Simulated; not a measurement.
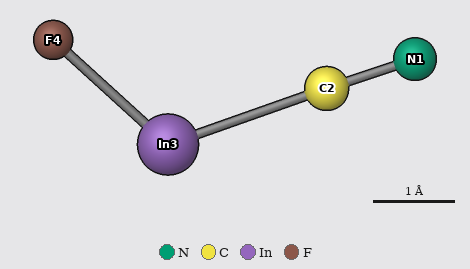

Fig. 1: The starting structure (ball-and-stick view, seen on its broad side; atoms are numbered from 1 in the order of the input). Sticks mark near contacts.

# Geometry relaxation, with input and output: CFInN

The run: geometry relaxation of CFInN, multiplicity 2. Method and program: r2SCAN/def2-SVP, UKS, core potentials def2-SVP.

Figures and captions count atoms from 1; the log counts them from 0 in places.

Input file:
```yaml
crystal:
  periodic: [false, false, false]
  atoms:
    - symbol: "N"
      position_ang: [-1.392600, 1.451400, 1.648800]
    - symbol: C
      position_ang: [-0.781900, 0.784400, 0.934900]
    - symbol: In
      position_ang: [0.330400, -0.389600, -0.376400]
    - symbol: F
      position_ang: [0.434400, -2.280900, -0.039700]
basis:
  gaussian:
    orbitals: def2-SVP
magnetization:
  spin_polarized: true
  initial_magnetization: 1
hamiltonian:
  xc: r2scan
relax: {}
```

Run as:
```bash
dft run run.yaml --threads 1 --pin off --max-ram 3480MiB --events-out events.jsonl --progress --plain --runs-dir runs
```

Log:
```
The last accepted step is kept in runs//last_step.txt (removed where the run ends without a failure and the disk answers)
Functional definition: r2SCAN
  name "r2SCAN"
  parameter k0 = 0.174
  parameter k1 = 0.065
  parameter a1 = 4.9479
  exchange = r2scan_x(k0 = k0, k1 = k1, a1 = a1)
  correlation = r2scan_c
794 factors; their error is unknown
mean field evaluation 1: about -10404.7997 eV, gradient 3.9e1 eV
mean field evaluation 2: about -10337.5115 eV, gradient 1.2e2 eV
mean field evaluation 4: about -10411.1188 eV, gradient 1.4e1 eV
mean field evaluation 8: about -10411.9410 eV, gradient 1.8e-1 eV
mean field evaluation 16: about -10411.9117 eV, gradient 1.3e-3 eV
mean field -10411.91167117 eV, -382.6306964685 hartree, gradient 5.2e-5 eV, S^2 0.754003; 0 other end points of the search recorded, 0 dependent functions left out
the calculation of the forces begins
reference -10411.91168862 eV, -382.6306971096 hartree; 22, 21 occupied and 46, 47 virtual orbitals, 794 factors
relax step   1: F+E_penalty+E_count = -10411.91167117 eV  Δ(F+E_penalty+E_count) = +0.000e0 eV  max|allowed force component| = 1.168e0 eV/Å  Δτ_max = 0.0000 Å  (34 SCF iters, accepted)
these checks for a lower state are left out or cut short: starts, cluster_reference, orbital_swaps, neighbouring_geometries, increment
794 factors; their error is unknown
mean field -10412.00670102 eV, -382.6341887509 hartree, gradient 2.5e-5 eV, S^2 0.754640; 0 other end points of the search recorded, 0 dependent functions left out
the calculation of the forces begins
reference -10412.00671831 eV, -382.6341893862 hartree; 22, 21 occupied and 46, 47 virtual orbitals, 794 factors
relax step   2: F+E_penalty+E_count = -10412.00670102 eV  Δ(F+E_penalty+E_count) = -9.503e-2 eV  max|allowed force component| = 1.842e-1 eV/Å  Δτ_max = 0.0662 Å  (38 SCF iters, accepted)
these checks for a lower state are left out or cut short: starts, cluster_reference, orbital_swaps, neighbouring_geometries, increment
794 factors; their error is unknown
mean field evaluation 32: about -10412.0091 eV, gradient 2.3e-4 eV
mean field -10412.00906832 eV, -382.6342757476 hartree, gradient 1.5e-5 eV, S^2 0.754725; 0 other end points of the search recorded, 0 dependent functions left out
the calculation of the forces begins
reference -10412.00908558 eV, -382.6342763818 hartree; 22, 21 occupied and 46, 47 virtual orbitals, 794 factors
relax step   3: F+E_penalty+E_count = -10412.00906832 eV  Δ(F+E_penalty+E_count) = -2.367e-3 eV  max|allowed force component| = 1.918e-2 eV/Å  Δτ_max = 0.0180 Å  (39 SCF iters, accepted)
these checks for a lower state are left out or cut short: starts, cluster_reference, orbital_swaps, neighbouring_geometries, increment
794 factors; their error is unknown
mean field -10412.00914576 eV, -382.6342785935 hartree, gradient 1.7e-5 eV, S^2 0.754714; 0 other end points of the search recorded, 0 dependent functions left out
the calculation of the forces begins
reference -10412.00916302 eV, -382.6342792277 hartree; 22, 21 occupied and 46, 47 virtual orbitals, 794 factors
relax step   4: F+E_penalty+E_count = -10412.00914576 eV  Δ(F+E_penalty+E_count) = -7.744e-5 eV  max|allowed force component| = 1.113e-2 eV/Å  Δτ_max = 0.0029 Å  (38 SCF iters, accepted)
these checks for a lower state are left out or cut short: starts, cluster_reference, orbital_swaps, neighbouring_geometries, increment
794 factors; their error is unknown
mean field -10412.00925563 eV, -382.6342826310 hartree, gradient 2.0e-5 eV, S^2 0.754692; 0 other end points of the search recorded, 0 dependent functions left out
the calculation of the forces begins
reference -10412.00927290 eV, -382.6342832655 hartree; 22, 21 occupied and 46, 47 virtual orbitals, 794 factors
relax step   5: F+E_penalty+E_count = -10412.00925563 eV  Δ(F+E_penalty+E_count) = -1.099e-4 eV  max|allowed force component| = 9.871e-3 eV/Å  Δτ_max = 0.0119 Å  (37 SCF iters, accepted)
794 factors; their error is unknown
mean field evaluation 64: about -10412.0093 eV, gradient 1.8e-3 eV
```

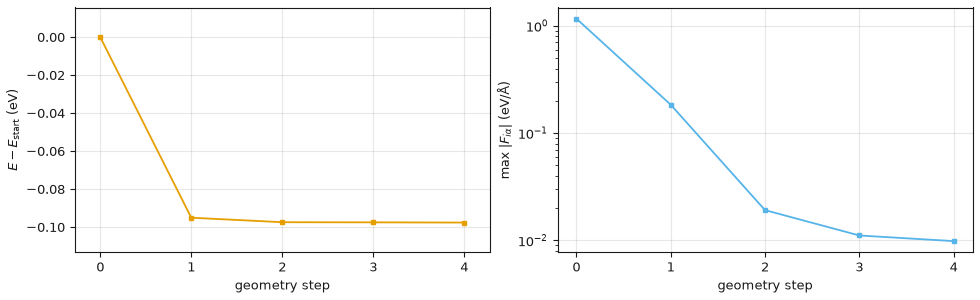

Fig. 2: Progress of the relaxation, step by step (the first geometry is step 0 here and step 1 in the log).

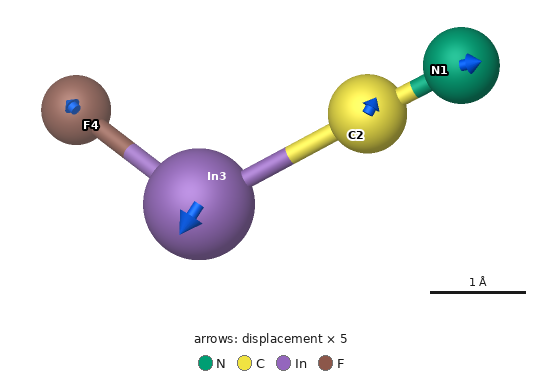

Fig. 3: The starting structure with the displacements as blue arrows, magnified 5 times (ball-and-stick view, seen at a tilt). The two geometries are laid on each other by the best rigid fit. After 4 geometry steps the energy has fallen by 0.098 eV. The largest force component goes from 1.2 to 0.0099 eV/Å. The largest move after the best rigid fit is that of In3, 0.077 Å. By element the largest moves are In 0.077 Å, N 0.048 Å, C 0.040 Å, F 0.034 Å. Among the contacts that change: C2–In3 2.082 → 2.178 Å, In3–F4 1.924 → 1.967 Å, N1–C2 1.152 → 1.168 Å. Among the angles that change: C2–In3–F4 118.2° → 114.1°, N1–C2–In3 178.9° → 175.2°. (Atoms are counted from 1 in the order of the input.)

```
mean field -10412.00925563 eV, -382.6342826310 hartree, gradient 2.0e-5 eV, S^2 0.754692; 1 other end points of the search recorded, 0 dependent functions left out
the calculation of the forces begins
reference -10412.00927290 eV, -382.6342832655 hartree; 22, 21 occupied and 46, 47 virtual orbitals, 794 factors
Total energy: -10412.00927290 eV, -382.6342832655 hartree
Atom 0 at    -1.413786     1.488570     1.670039 Å, force     0.008550    -0.009849    -0.009871 eV/Å
Atom 1 at    -0.804134     0.781426     0.967802 Å, force    -0.007771     0.007975     0.009226 eV/Å
Atom 2 at     0.374171    -0.390636    -0.439606 Å, force    -0.000037    -0.001041     0.000320 eV/Å
Atom 3 at     0.434048    -2.314059    -0.030635 Å, force    -0.000742     0.002914     0.000325 eV/Å
Dipole moment:     0.444121     0.088276    -0.667118 e Å
```

Trajectory as extended XYZ (Å, eV, eV/Å), 5 frames, from step=1 to step=5:
```
4
Properties=species:S:1:pos:R:3:forces:R:3 step=1 energy=-10411.91167
N    -1.3926    1.4514    1.6488   -1.0045   1.1678   1.1562
C    -0.7819    0.7844    0.9349    0.3444  -0.5970  -0.3455
In    0.3304   -0.3896   -0.3764    0.6574   0.4115  -1.0600
F     0.4344   -2.2809   -0.0397    0.0027  -0.9822   0.2493
4
Properties=species:S:1:pos:R:3:forces:R:3 step=2 energy=-10412.00670
N    -1.4145    1.4747    1.6746    0.0473  -0.0223  -0.0628
C    -0.7963    0.7940    0.9533   -0.1411   0.0789   0.1842
In    0.3682   -0.3919   -0.4307    0.1041   0.0480  -0.1634
F     0.4329   -2.3114   -0.0296   -0.0104  -0.1047   0.0421
4
Properties=species:S:1:pos:R:3:forces:R:3 step=3 energy=-10412.00907
N    -1.4155    1.4752    1.6760    0.0014   0.0113  -0.0049
C    -0.7995    0.7889    0.9592    0.0015  -0.0192   0.0027
In    0.3779   -0.3890   -0.4455   -0.0039   0.0029   0.0050
F     0.4273   -2.3097   -0.0220    0.0010   0.0050  -0.0027
4
Properties=species:S:1:pos:R:3:forces:R:3 step=4 energy=-10412.00915
N    -1.4150    1.4777    1.6746    0.0026   0.0068  -0.0055
C    -0.8003    0.7868    0.9609   -0.0012  -0.0111   0.0045
In    0.3773   -0.3891   -0.4446   -0.0027   0.0031   0.0032
F     0.4283   -2.3101   -0.0233    0.0013   0.0013  -0.0022
4
Properties=species:S:1:pos:R:3:forces:R:3 step=5 energy=-10412.00926
N    -1.4138    1.4886    1.6700    0.0086  -0.0098  -0.0099
C    -0.8041    0.7814    0.9678   -0.0078   0.0080   0.0092
In    0.3742   -0.3906   -0.4396    0.0000  -0.0010   0.0003
F     0.4340   -2.3141   -0.0306   -0.0007   0.0029   0.0003
```

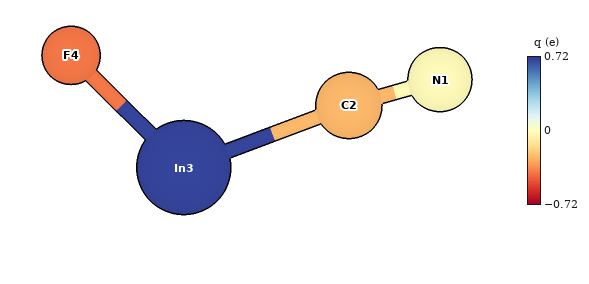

Fig. 4: Mulliken charges, as the colour of each atom (ball-and-stick view, seen on its broad side; atoms are numbered from 1 in the order of the input). By element: N −0.02, C −0.26, In +0.68 and F −0.41 e.

Summary:

```tsv
quantity	value
outcome	converged
total energy	−382.634283 hartree
basis functions	68
largest force	0.016 eV/Å
⟨S²⟩	0.755
SCF solution under orbital rotations	stable
dipole moment	3.87 D
hardware	1 thread of Intel Xeon @ 2.50GHz (Skylake/Cascade Lake), 128 GiB of memory available, shared host
wall time	30 s
peak memory	0.2 GiB
```
